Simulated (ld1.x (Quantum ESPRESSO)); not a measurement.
## Pseudopotential generation, with input and output: Tm

- system: thulium (Tm, Z = 69), core [Kr] 4d10, reference valence 4f13 5s2 5p6 5d0 6s2 6p0, valence charge 23.
- method: PAW potential, revPBE, scalar-relativistic, made with ld1.x (Quantum ESPRESSO) 7.5

Input:
```
 &input
   title='Tm', zed=69., rel=1, dft='REVPBE', iswitch=3,
   config='[Xe] 4f13 5d0 6s2 6p0',
   nld=4, rlderiv=3.80, eminld=-6.0, emaxld=5.0, deld=0.02
 /
 &inputp
   pseudotype=3, lpaw=.true., tm=.true., lloc=-1, rcloc=0.80,
   nlcc=.true., new_core_ps=.true., rcore=0.75,
   which_augfun='PSQ', rmatch_augfun_nc=.true.,
   file_pseudopw='Tm.UPF', file_wfcaegen='ae.wfc', file_wfcncgen='nc.wfc', file_beta='beta', file_chi='chi', file_wfcusgen='us.wfc'
 /
8
5S  1  0   2.00   0.00  1.75  2.20  0.0
6S  2  0   2.00   0.00  1.75  2.20  0.0
5P  2  1   6.00   0.00  1.95  2.45  0.0
6P  3  1   0.00   0.00  1.95  2.45  0.0
5D  3  2   0.00   0.00  2.75  3.50  0.0
5D  3  2   0.00   3.10  2.75  3.50  0.0
4F  4  3  13.00   0.00  0.65  0.70  0.0
4F  4  3   0.00   4.80  0.65  0.70  0.0
 &test
   configts(1)='4f13 5s2 5p6 5d0 6s2 6p0'
 /
```

Hardware: 1 CPU thread, shared host.

Launched with:
```bash
ld1.x < Tm.in > Tm.out
```

Log:
```
     Program LD1 v.7.5
     --------------------------- All-electron run ----------------------------

     Tm
     scalar relativistic calculation

     atomic number is 69.00
     dft =REVPBE   lsd =0 sic =0 latt =0  beta=0.20 tr2=1.0E-14
     Exchange-correlation= REVPBE
                           (   1   4   4   4   0   0   0)
     mesh =1269 r(mesh) = 101.07810 a.u. xmin = -7.00 dx = 0.01250
     1 Ry =  13.60569312 eV, c = 137.03599908

     n l     nl                  e(Ry)          e(Ha)          e(eV)
     1 0     1S 1( 2.00)     -4357.9875     -2178.9937    -59293.4399
     2 0     2S 1( 2.00)      -735.2566      -367.6283    -10003.6751
     2 1     2P 1( 6.00)      -649.0823      -324.5411     -8831.2145
     3 0     3S 1( 2.00)      -165.2475       -82.6238     -2248.3069
     3 1     3P 1( 6.00)      -139.1592       -69.5796     -1893.3578
     4 0     4S 1( 2.00)       -32.5539       -16.2770      -442.9184
     4 1     4P 1( 6.00)       -23.9844       -11.9922      -326.3250
     3 2     3D 1(10.00)      -106.9902       -53.4951     -1455.6761
     5 0     5S 1( 2.00)        -3.9226        -1.9613       -53.3699
     5 1     5P 1( 6.00)        -1.9766        -0.9883       -26.8931
     4 2     4D 1(10.00)       -12.6125        -6.3063      -171.6023
     4 3     4F 1(13.00)        -0.2251        -0.1126        -3.0632
     5 2     5D 1( 0.00)        -0.0547        -0.0273        -0.7439
     6 0     6S 1( 2.00)        -0.2808        -0.1404        -3.8205
     6 1     6P 1( 0.00)        -0.0821        -0.0411        -1.1173

     final scf error:  9.6E-15 reached in  35 iterations

     Etot =  -27135.592681 Ry,  -13567.796341 Ha, -369198.546731 eV

     Ekin =   29499.060264 Ry,   14749.530132 Ha,  401355.161369 eV
     Encl =  -66699.617581 Ry,  -33349.808791 Ha, -907494.528230 eV
     Eh   =   10635.898311 Ry,    5317.949156 Ha,  144708.768511 eV
     Exc  =    -570.933675 Ry,    -285.466838 Ha,   -7767.948381 eV

     normalization and overlap integrals

     s(1S/1S) =  1.000000  <r> =   0.0200  <r2> =    0.0005  r(max) =   0.0126
     s(2S/2S) =  1.000000  <r> =   0.0849  <r2> =    0.0085  r(max) =   0.0718
     s(2P/2P) =  1.000000  <r> =   0.0754  <r2> =    0.0069  r(max) =   0.0588
     s(3S/3S) =  1.000000  <r> =   0.2209  <r2> =    0.0558  r(max) =   0.2026
     s(3P/3P) =  1.000000  <r> =   0.2203  <r2> =    0.0562  r(max) =   0.2001
     s(4S/4S) =  1.000000  <r> =   0.4978  <r2> =    0.2798  r(max) =   0.4623
     s(4P/4P) =  1.000000  <r> =   0.5284  <r2> =    0.3178  r(max) =   0.4860
     s(3D/3D) =  1.000000  <r> =   0.1999  <r2> =    0.0469  r(max) =   0.1638
     s(5S/5S) =  1.000000  <r> =   1.2303  <r2> =    1.7069  r(max) =   1.0952
     s(5P/5P) =  1.000000  <r> =   1.4723  <r2> =    2.4768  r(max) =   1.2566
     s(4D/4D) =  1.000000  <r> =   0.5716  <r2> =    0.3795  r(max) =   0.4983
     s(4F/4F) =  1.000001  <r> =   0.8108  <r2> =    0.9279  r(max) =   0.4983
     s(5D/5D) =  1.000000  <r> =   3.8915  <r2> =   20.4152  r(max) =   2.0978
     s(6S/6S) =  1.000000  <r> =   3.9953  <r2> =   18.2642  r(max) =   3.3733
     s(6P/6P) =  1.000000  <r> =   5.9836  <r2> =   41.7703  r(max) =   4.6688

     ------------------------ End of All-electron run ------------------------

     --------------------- Generating PAW atomic setup --------------------

      Generating local potential from pseudized AE potential:
      Matching radius rcloc =   0.8000

      Local pseudo, rcloc= 0.791 Estimated cut-off energy=    39.70 Ry

      Computing core charge for nlcc:

       r > 0.75 : true rho core
      Core charge pseudized with two Bessel functions
      Integrated core pseudo-charge :  25.99
      Wfc-us  5S rcutus= 2.205  Estimated cut-off energy=    11.61 Ry
      Wfc-us  6S rcutus= 2.205  Estimated cut-off energy=    23.63 Ry
      Wfc-us  5P rcutus= 2.437  Estimated cut-off energy=    14.42 Ry
      Wfc-us  6P rcutus= 2.437  Estimated cut-off energy=    26.81 Ry
      Wfc-us  5D rcutus= 3.459  Estimated cut-off energy=     9.43 Ry
      Wfc-us  5D rcutus= 3.459  Estimated cut-off energy=    11.93 Ry
      Wfc-us  4F rcutus= 0.698  Estimated cut-off energy=   318.02 Ry
      Wfc-us  4F rcutus= 0.698  Estimated cut-off energy=   342.43 Ry
      l=   3 integral=    0.000002514 r(ikk)     0.842310553

 %%%%%%%%%%%%%%%%%%%%%%%%%%%%%%%%%%%%%%%%%%%%%%%%%%%%%%%%%%%%%%%%%%%%%%%%%%%%%%
     Error in routine compute_chi (1):
     chi too large beyond r_c
 %%%%%%%%%%%%%%%%%%%%%%%%%%%%%%%%%%%%%%%%%%%%%%%%%%%%%%%%%%%%%%%%%%%%%%%%%%%%%%

     stopping ...
```

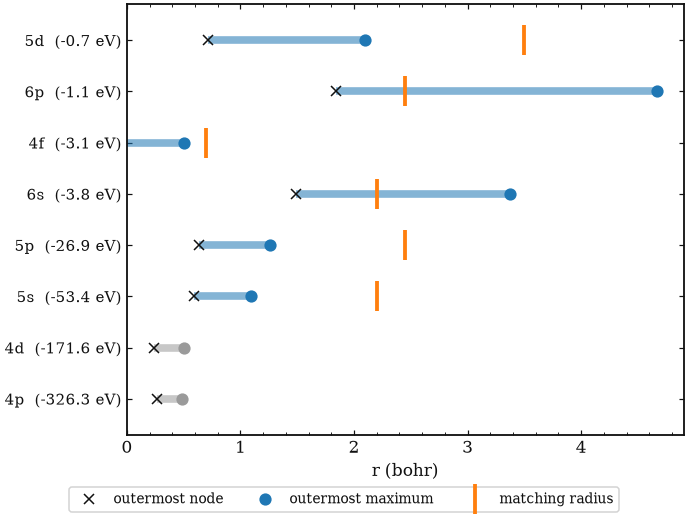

Fig. 1: Outer shells of the all-electron reference atom: each bar runs from the outermost node (or the nucleus) to the outermost maximum of u(r); the tick is the radius chosen for the pseudo-wave. Shells without a tick have no pseudo-wave of their own. Levels, nodes and maxima are from ld1.x, scalar-relativistic.

- Radii against the shells: 5s: 2.20 bohr, outside the maximum; 5p: 2.45 bohr, outside the maximum; 6s: 2.20 bohr, between node and maximum; 4f: 0.70 bohr, outside the maximum; 6p: 2.45 bohr, between node and maximum; 5d: 3.50 bohr, outside the maximum.

Outcome:

| quantity | value |
| --- | --- |
| outcome | ended with an error |

Diagnosis:

The generator stopped with the message “compute_chi: chi too large beyond r_c”. In words: the function χ = (ε − T − V_loc)φ does not vanish beyond the cutoff radius.

Timing: the run behind this lasted 0.22 s of wall time on one thread (processor not recorded).
